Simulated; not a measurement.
# BH4NO2···HF: what the fields show

Input

```
crystal:
  periodic: [false, false, false]
  atoms:
    - { symbol: B, position_ang: [-0.3186, 0.2552, -0.3393] }
    - { symbol: F, position_ang: [0.722, -0.7436, -1.2148] }
    - { symbol: O, position_ang: [0.0525, 1.5446, -0.5376] }
    - { symbol: O, position_ang: [-1.5923, -0.1792, -0.4697] }
    - { symbol: H, position_ang: [0.9573, -1.1033, -0.0866] }
    - { symbol: "N", position_ang: [0.4562, -0.602, 1.0454] }
    - { symbol: H, position_ang: [0.9911, 1.705, -0.5898] }
    - { symbol: H, position_ang: [-2.1327, 0.3748, -1.0298] }
    - { symbol: H, position_ang: [1.0418, -0.0611, 1.661] }
    - { symbol: H, position_ang: [-0.1771, -1.1906, 1.5614] }
basis:
  gaussian: { orbitals: cc-pVDZ }
hamiltonian:
  xc: blyp
  dispersion: d4
relax:
  f_tol: 0.15
  max_steps: 25
  restrain:
    - { distance: [0, 5], at: 1.55, k: 30.0 }
    - { distance: [4, 1], at: 0.88, k: 30.0 }
    - { distance: [0, 1], at: 2.71, k: 30.0 }
    - { distance: [4, 5], at: 2.32, k: 30.0 }
output:
  orbitals: {}
```

Run with:

```sh
dft run input.yaml --threads 2 --pin off --max-ram 3072MiB --backend cpu --events-out ev --progress --plain --runs-dir out
```

The fields are those of the run's last geometry, not of the input's.

Not at a stationary point (largest force 1.5 eV/Å).

Computed with RKS BLYP-D4/cc-pVDZ.

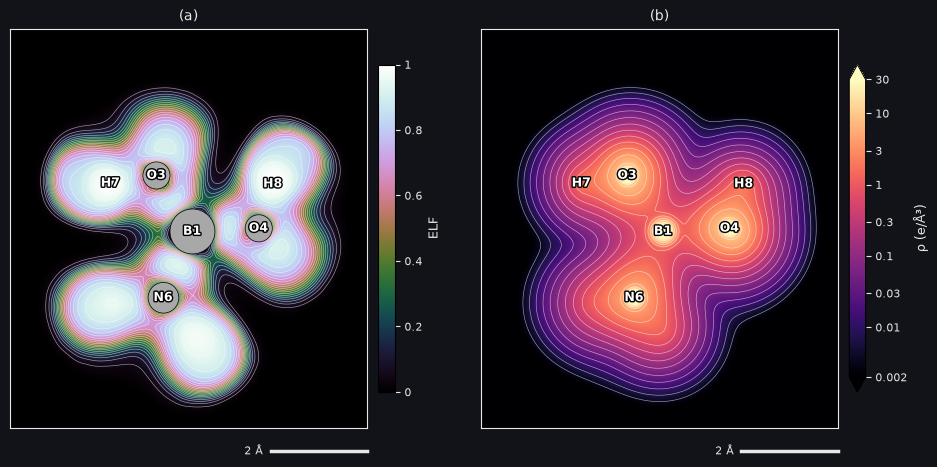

Figure 1. (a) electron localisation function; (b) total electron density on the plane of atoms O3, B1 and N6. Grey discs cover the atomic cores in the ELF map.

**Describe what can be read from this map.**

The section cuts through B, O, N and H sites. B–O (1.38 Å): the density is about 2 e/Å³ at the midpoint; the ELF peaks at about 0.90 between the atoms, as expected for a short, strongly polar bond. B–N (1.50 Å): ρ is about 1.6 e/Å³ halfway; the ELF peaks at about 0.95 between the atoms; a polar covalent bond. O–H (0.98 Å): the density is about 3.6 e/Å³ at the midpoint; the ELF climbs to about 1 towards the hydrogen, as it does in any bond to H: a covalent bond by its length. The ELF also peaks beside O4 and O3, away from the bonds: lone-pair regions.

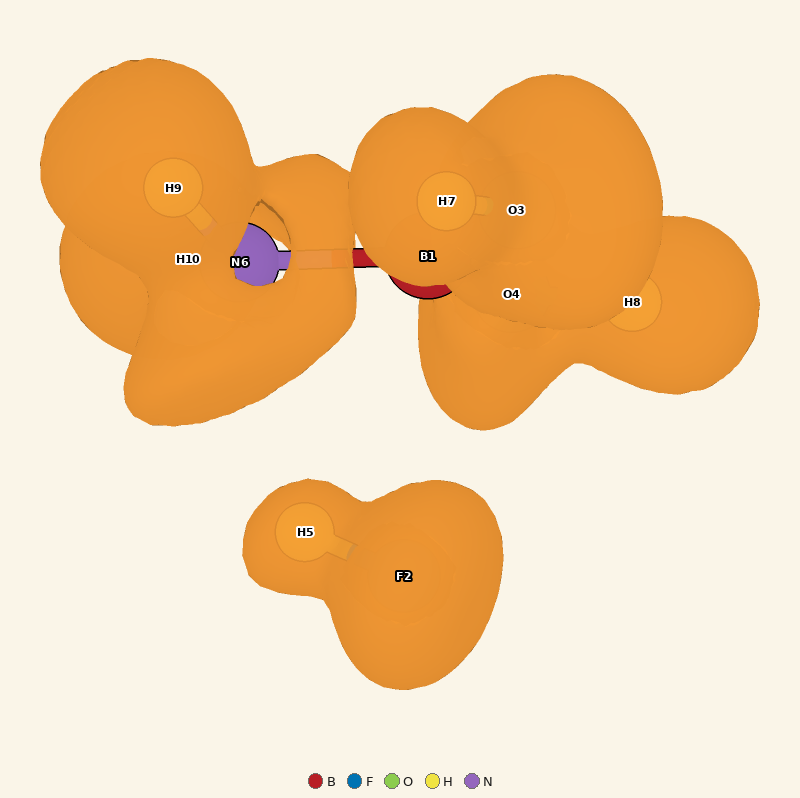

Figure 2. Isosurface of the ELF at 0.75 (orange), seen at a tilt. Core shells and regions of very low density are left out.

**Describe the localisation domains.**

At this value the surface marks out one joined region spread over several atoms (F, H), in which their bonds and any lone pairs are merged, one joined region spread over several atoms (H, N), in which their bonds and any lone pairs are merged and two joined regions spread over several atoms (H, O), in which their bonds and any lone pairs are merged. Profiles from the grid: B1···H5 (2.48 Å): the ELF dips to about 0.05 between them.

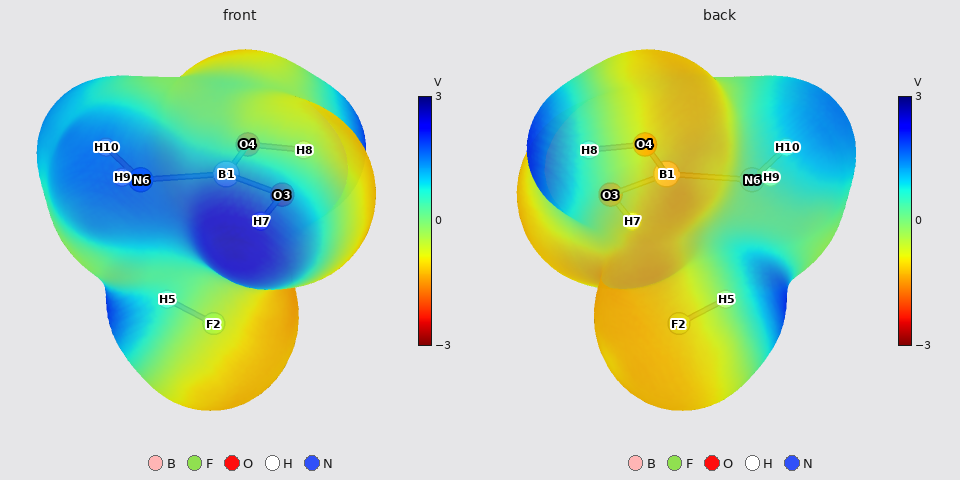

Figure 3. The electrostatic potential painted on the density surface at 0.002 e/bohr³, seen from the front and from behind; red is negative and blue positive.

**Where is the surface potential most negative and most positive?**

The most negative region (about −1.4 V, or −32 kcal/mol for a unit charge) lies over F2, O3 and O4, the most positive (about +2.4 V, or +55 kcal/mol for a unit charge) over H7.

Timing: the BLYP-D4/cc-pVDZ relaxation behind this (10 atoms in its input) needed 10 s (wall time) on 2 threads of Intel Xeon 6975P-C (Granite Rapids), with a peak memory of 0.17 GiB. The host was shared, and the program was a development build.
